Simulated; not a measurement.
**BH3O: rigid scan of one bond length from a Python script**

How does the energy of BH3O change as one bond is stretched? Aim: a rigid scan of one bond length, for BH3O, run from a script.

All numbers are computed with the Python package of the program. Level of theory: CCSD(T)/def2-SVP.

**1. The structure**

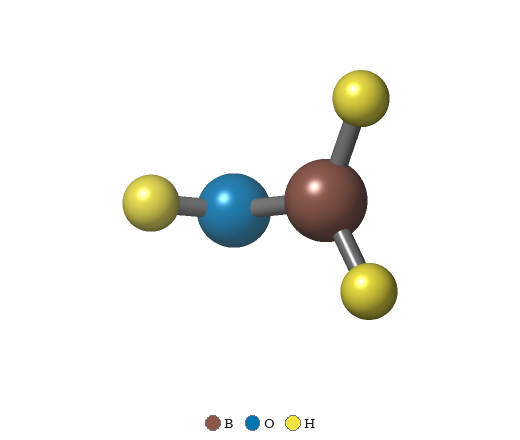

The starting structure, viewed from a chosen angle; boron brown, oxygen blue, hydrogen yellow.

The script holds or builds the structure itself.

**2. The script**

scan_bh3o.py

```python
# -*- coding: utf-8 -*-
"""Stretching a bond of BH3O, the rest held rigid."""

import warnings

import dft as az
from ase import Atoms
import matplotlib.pyplot as plt
import numpy as np


def main():
    warnings.simplefilter("ignore", az.DeckWarning)

    atoms = Atoms(["B", "O", "H", "H", "H"], positions=[
        (-0.2598, -0.3727, -0.0009),
        (0.1288, 1.0609, 0.0113),
        (-0.543, -0.9005, 0.9858),
        (-0.3996, -0.8663, -1.0491),
        (1.1235, 1.0049, 0.0115),
    ])
    mol = az.Crystal.molecule_from_ase(atoms)

    symbols = [site.symbol for site in mol.cartesian_sites]
    start = np.array([site.position_ang for site in mol.cartesian_sites])
    axis = (start[4] - start[1]) / np.linalg.norm(start[4] - start[1])
    moving = [4]
    lengths, energies = [0.877, 0.917, 0.956, 0.996, 1.036, 1.076, 1.116, 1.176], []
    for length in lengths:
        xyz = start.copy()
        xyz[moving] += (length - np.linalg.norm(start[4] - start[1])) * axis
        point = az.Crystal.molecule()
        for symbol, place in zip(symbols, xyz):
            point = point.atom(symbol, place.tolist())
        model = (
            point.calculation()
            .basis(gaussian="def2-SVP")
            .correlation("ccsd_t")
        )
        r = model.run(threads=1, pin="off").report
        energies.append(r["free_energy_ev"])
        print(f"r = {length:6.3f} A  E = {energies[-1]:.5f} eV  <S^2> = {abs(r['mean_field']['state']['spin_squared']):.3f}")

    # quartic fit about the minimum
    fit = np.polynomial.Polynomial.fit(lengths, np.array(energies) - min(energies), 4).convert()
    roots = [r.real for r in fit.deriv().roots() if abs(r.imag) < 1e-9 and fit.deriv(2)(r.real) > 0]
    r_e = min(roots, key=lambda r: abs(r - lengths[int(np.argmin(energies))]))
    print(f"minimum of the fit at {r_e:.4f} A, force constant {fit.deriv(2)(r_e):.2f} eV/A^2")
    plt.figure(figsize=(4.5, 3))
    plt.plot(lengths, np.array(energies) - min(energies), "o-")
    plt.xlabel("bond length (A)")
    plt.ylabel("E - E(min) (eV)")
    plt.tight_layout()
    plt.savefig("scan.png", dpi=100)


if __name__ == "__main__":
    main()
```

**3. What the engine is handed**

The engine receives this input (first run):

```yaml
crystal:
  periodic: [false, false, false]
  atoms:
    - { symbol: B, position_ang: [-0.2598, -0.3727, -0.0009] }
    - { symbol: O, position_ang: [0.1288, 1.0609, 0.0113] }
    - { symbol: H, position_ang: [-0.543, -0.9005, 0.9858] }
    - { symbol: H, position_ang: [-0.3996, -0.8663, -1.0491] }
    - { symbol: H, position_ang: [1.0044134483114886, 1.011604380109135, 0.011476055785324518] }
basis:
  gaussian:
    orbitals: def2-SVP
correlation:
  method: ccsd_t
```

**4. Launch**

Run with:

```
> python scan_bh3o.py
```

Log:

```text
r =  0.877 A  E = -2762.16763 eV  <S^2> = 0.000
r =  0.917 A  E = -2762.36513 eV  <S^2> = 0.000
r =  0.956 A  E = -2762.44256 eV  <S^2> = 0.000
r =  0.996 A  E = -2762.43172 eV  <S^2> = 0.000
r =  1.036 A  E = -2762.35155 eV  <S^2> = 0.000
r =  1.076 A  E = -2762.21948 eV  <S^2> = 0.000
r =  1.116 A  E = -2762.04918 eV  <S^2> = 0.000
r =  1.176 A  E = -2761.74494 eV  <S^2> = 0.000
minimum of the fit at 0.9702 A, force constant 52.14 eV/A^2
```

Wall time 4.1 s (1 thread of Arm Neoverse V1, shared host); peak memory 0.2 GiB.

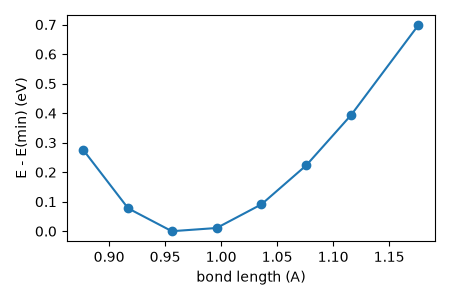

The script's own figure, scan.png.

**5. What changed from run to run**

The engine's inputs for some of the other runs:

Run 2, against run 1:

```diff
@@ -8 +8 @@
-    - { symbol: H, position_ang: [1.0044134483114886, 1.011604380109135, 0.011476055785324518] }
+    - { symbol: H, position_ang: [1.044350207641545, 1.0093560051996315, 0.011484085695715601] }
```

Run 4, against run 1:

```diff
@@ -8 +8 @@
-    - { symbol: H, position_ang: [1.0044134483114886, 1.011604380109135, 0.011476055785324518] }
+    - { symbol: H, position_ang: [1.1232253073184066, 1.004915464753362, 0.011499944768737993] }
```

Run 7, against run 1:

```diff
@@ -8 +8 @@
-    - { symbol: H, position_ang: [1.0044134483114886, 1.011604380109135, 0.011476055785324518] }
+    - { symbol: H, position_ang: [1.2430355853085762, 0.9981703400248514, 0.011524034499911245] }
```

**6. The runs side by side**

From the records of these 8 runs:

| run | distance (Å) | energy from run 3 (eV) | iterations in all | CPU time (s) |
| --- | --- | --- | --- | --- |
| 1 | 0.88 | 0.2749 | 16 | 0.35 |
| 2 | 0.92 | 0.0774 | 16 | 0.34 |
| 3 | 0.96 | 0.0000 | 17 | 0.36 |
| 4 | 1.00 | 0.0108 | 18 | 0.36 |
| 5 | 1.04 | 0.0910 | 18 | 0.36 |
| 6 | 1.08 | 0.2231 | 18 | 0.36 |
| 7 | 1.12 | 0.3934 | 17 | 0.36 |
| 8 | 1.18 | 0.6976 | 17 | 0.36 |

**7. Results**

| quantity | value |
| --- | --- |
| bond length at the fit's minimum | 0.9702 Å |
| runs compared | 8 |
| range of energy | 0.698 eV |
| lowest point, distance (Å) | 0.96 |

The lowest point, at 0.96, lies inside the range. The ends stand 0.275 and 0.698 eV above it. The distance scanned is the script's pair 1, 4. The rest of the molecule is held rigid at a force-field or estimated start geometry, and the basis set is modest; single-reference methods fail as a bond breaks. The orbitals are restricted, so S² is zero by construction. S² is that of the Hartree-Fock reference.
